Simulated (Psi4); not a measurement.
# TPSSh/aug-cc-pVDZ run of CH4O2 (methanediol)

What is the vertical ionisation energy of CH4O2 (methanediol) at TPSSh/aug-cc-pVDZ? Input form: a Python script.

The calculation is run with Psi4 1.11.

2 further runs of the same task are left out: 2 set aside as unsound or not needed. Runs told in other sessions of the task aren't counted.

## (1) The system as given

The species is CH4O2 (7 atoms), meant as a singlet with charge 0. SMILES: `OCO`. The shape is that of a PBE0-D4/def2-TZVP optimisation. This is one conformer, not always the lowest.

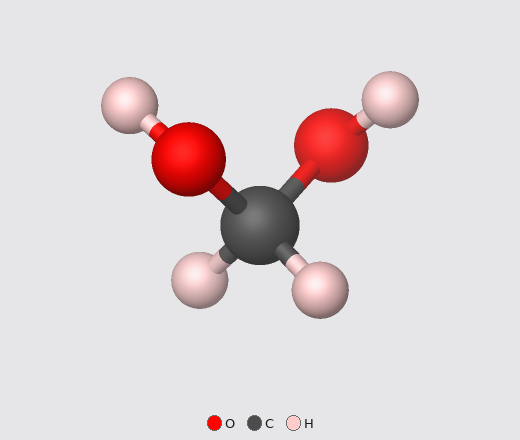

Viewed from a chosen angle; oxygen red, carbon dark grey, hydrogen pink.

## (2) A single-point energy at TPSSh/aug-cc-pVDZ

ch4o2.xyz

```xyz
7
CH4O2
O     -1.036860     0.556710     0.316610
C     -0.087300    -0.397120    -0.055620
O      1.190480     0.142040    -0.218750
H     -1.091740     1.210200    -0.387450
H     -0.328420    -0.862350    -1.017040
H     -0.114970    -1.154590     0.734550
H      1.468830     0.505120     0.627690
```

job.py

```python
import psi4

psi4.set_memory(2200000000)
psi4.set_num_threads(1)
psi4.core.set_output_file('run.log', False)

with open('ch4o2.xyz') as f:
    atoms = ''.join(f.readlines()[2:])
mol = psi4.geometry('0 1\n' + atoms + 'symmetry c1')

psi4.set_options({
    'basis': 'aug-cc-pVDZ',
    'puream': True,
    'e_convergence': 1e-09,
    'd_convergence': 1e-08,
    'scf_type': 'pk',
    'dft_radial_points': 99,
    'dft_spherical_points': 590,
})

e_tot, wfn = psi4.energy('tpssh', return_wfn=True)
print(f'total energy {e_tot:.8f} hartree = {e_tot * 27.211386:.5f} eV')
```

Run with:

```bash
$ python job.py
```

run.log:

```text
[...]
  Running in c1 symmetry.
[...]
  Nuclear repulsion =   81.844903172971939
[...]
  Multiplicity = 1
[...]
  Nalpha       = 13
  Nbeta        = 13
[...]
    Number of basis functions: 105
[...]
   @RKS iter   1:  -190.70840593805349   -2.30262e-01   7.73691e-03 ADIIS/DIIS
[...]
   @RKS iter  11:  -190.98429871476768   -5.71276e-12   2.51355e-09 DIIS
[...]
    Orbital Energies [Eh]
    ---------------------
    Doubly Occupied:
       1A    -19.085242     2A    -19.085240     3A    -10.221662
       4A     -1.053455     5A     -0.987838     6A     -0.663741
       7A     -0.547778     8A     -0.463727     9A     -0.447733
      10A     -0.403437    11A     -0.316628    12A     -0.301209
      13A     -0.272523
[...]
  @RKS Final Energy:  -190.98429871476768
   => Energetics <=
    Nuclear Repulsion Energy =             81.8449031729719394
    One-Electron Energy =                -423.0174388351354082
    Two-Electron Energy =                 172.0041084569442660
    DFT Exchange-Correlation Energy =     -21.8158715095484794
    Empirical Dispersion Energy =           0.0000000000000000
    VV10 Nonlocal Energy =                  0.0000000000000000
    Total Energy =                       -190.9842987147676752
[...]
 Multipole Moments:
 ------------------------------------------------------------------------------------
     Multipole            Electronic (a.u.)      Nuclear  (a.u.)        Total (a.u.)
 ------------------------------------------------------------------------------------
 L = 1.  Multiply by 2.5417464519 to convert [e a0] to [Debye]
 Dipole X            :          0.1761449           -0.1665352            0.0096097
 Dipole Y            :          0.8012885           -0.7575102            0.0437784
 Dipole Z            :          0.1122272           -0.1060932            0.0061340
 Magnitude           :                                                    0.0452385
[...]
```

On the terminal:

```text
total energy -190.98429871 hartree = -5196.94747 eV
```

It took 58 s on 1 thread of AMD EPYC 7B13 (Zen 3), shared host; peak memory 1.1 GiB.

## (3) The doublet cation: energy and gradient at UTPSSh/aug-cc-pVDZ

ch4o2.xyz is that of step 2.

ch4o2.py

```python
import psi4

psi4.set_memory('2200 MB')
psi4.set_num_threads(1)
psi4.set_output_file('run.log', False)

with open('ch4o2.xyz') as f:
    atoms = ''.join(f.readlines()[2:])
geom = psi4.geometry('1 2\n' + atoms + 'symmetry c1\nno_reorient\nno_com')

psi4.set_options({
    'basis': 'aug-cc-pVDZ',
    'reference': 'uks',
    'puream': True,
    'e_convergence': 1e-09,
    'd_convergence': 1e-08,
    'scf_type': 'pk',
    'dft_radial_points': 99,
    'dft_spherical_points': 590,
    'maxiter': 100,
})

e_tot = psi4.gradient("tpssh", molecule=geom)
print('gradient / Eh bohr^-1')
print(e_tot.np.round(6))
for k, v in sorted(psi4.core.scalar_variables().items()):
    print(f'{k:45s} {v:18.10f}')
```

Run with:

```bash
$ python ch4o2.py
```

run.log (excerpt; [...] marks lines left out):

```text
[...]
  Running in c1 symmetry.
[...]
  Nuclear repulsion =   81.844903172971939
[...]
  Multiplicity = 2
[...]
  Nalpha       = 13
  Nbeta        = 12
[...]
    Number of basis functions: 105
[...]
   @UKS iter   1:  -190.48838415013697   -1.02398e-02   4.75251e-03 DIIS/ADIIS
[...]
   @UKS iter  13:  -190.59018128986315   -1.28466e-11   7.97748e-09 DIIS
[...]
   @S^2 Observed:                7.558351635E-01
[...]
  @UKS Final Energy:  -190.59018128986315
   => Energetics <=
    Nuclear Repulsion Energy =             81.8449031729719394
    One-Electron Energy =                -414.8834945051935392
    Two-Electron Energy =                 163.9301151933556469
    DFT Exchange-Correlation Energy =     -21.4817051509972039
    Empirical Dispersion Energy =           0.0000000000000000
    VV10 Nonlocal Energy =                  0.0000000000000000
    Total Energy =                       -190.5901812898631533
  UHF NO Occupations:
  HONO-2 :   11  A 1.9997640
  HONO-1 :   12  A 1.9978161
[...]
 Multipole Moments:
 ------------------------------------------------------------------------------------
     Multipole            Electronic (a.u.)      Nuclear  (a.u.)        Total (a.u.)
 ------------------------------------------------------------------------------------
 L = 1.  Multiply by 2.5417464519 to convert [e a0] to [Debye]
 Dipole X            :         -1.1518381            1.2072704            0.0554323
 Dipole Y            :         -5.2387817            5.4909016            0.2521199
 Dipole Z            :         -0.7336417            0.7689485            0.0353067
 Magnitude           :                                                    0.2605451
[...]
  -Total Gradient:
     Atom            X                  Y                   Z
    ------   -----------------  -----------------  -----------------
       1       -0.006444947052     0.006160376774    -0.006907652241
       2        0.004723166016     0.021488577358     0.003012606183
       3        0.008000447759     0.000911093032     0.007895310794
       4       -0.000453826470    -0.023049451016     0.010997210886
       5        0.008208224536     0.003736989904     0.005867333866
       6       -0.005588346433     0.008182040715    -0.004200504777
       7       -0.008442245838    -0.017418382050    -0.016662729482
[...]
```

On the terminal:

```text
gradient / Eh bohr^-1
[[-0.006445  0.00616  -0.006908]
 [ 0.004723  0.021489  0.003013]
 [ 0.008     0.000911  0.007895]
 [-0.000454 -0.023049  0.010997]
 [ 0.008208  0.003737  0.005867]
 [-0.005588  0.008182 -0.004201]
 [-0.008442 -0.017418 -0.016663]]
CURRENT ENERGY                                   -190.5901812899
CURRENT REFERENCE ENERGY                         -190.5901812899
DD SOLVATION ENERGY                                 0.0000000000
DFT FUNCTIONAL TOTAL ENERGY                      -190.5901812899
DFT TOTAL ENERGY                                 -190.5901812899
DFT VV10 ENERGY                                     0.0000000000
DFT XC ENERGY                                     -21.4817051510
GRID ELECTRONS ALPHA                               12.9999998196
GRID ELECTRONS BETA                                11.9999998194
GRID ELECTRONS TOTAL                               24.9999996390
NUCLEAR REPULSION ENERGY                           81.8449031730
ONE-ELECTRON ENERGY                              -414.8834945052
PCM POLARIZATION ENERGY                             0.0000000000
PE ENERGY                                           0.0000000000
SCF ITERATION ENERGY                             -190.5901812899
SCF ITERATIONS                                     13.0000000000
SCF TOTAL ENERGY                                 -190.5901812899
TWO-ELECTRON ENERGY                               163.9301151934
XC GRID RADIAL POINTS                              99.0000000000
XC GRID SPHERICAL POINTS                          590.0000000000
XC GRID TOTAL POINTS                           393246.0000000000
```

Run time: 2.1 min. Hardware: 1 thread of AMD EPYC 7B13 (Zen 3), shared host; peak memory 1.1 GiB.

## (4) Outcome

At TPSSh/aug-cc-pVDZ:

| quantity | value |
| --- | --- |
| singlet CH4O2: total energy | -190.98430 Eh |
| singlet CH4O2: dipole moment | 0.11 D |
| singlet CH4O2: HOMO energy | -7.42 eV |
| singlet CH4O2: LUMO energy | -0.33 eV |
| singlet CH4O2: HOMO–LUMO gap | 7.08 eV |
| doublet cation: total energy | -190.59018 Eh |
| doublet cation: HOMO energy (highest over α and β) | -15.83 eV |
| doublet cation: LUMO energy (lowest over α and β) | -14.08 eV |
| doublet cation: ⟨S²⟩ | 0.756 |
| doublet cation: largest force on an atom | 1.313 eV/Å |
| vertical ionisation energy (to the doublet cation) | 10.724 eV |

In words: The vertical ionisation energy comes to 10.72 eV (1035 kJ/mol). −ε(HOMO) before ionisation, 7.42 eV, is 3.31 eV below this ionisation energy.
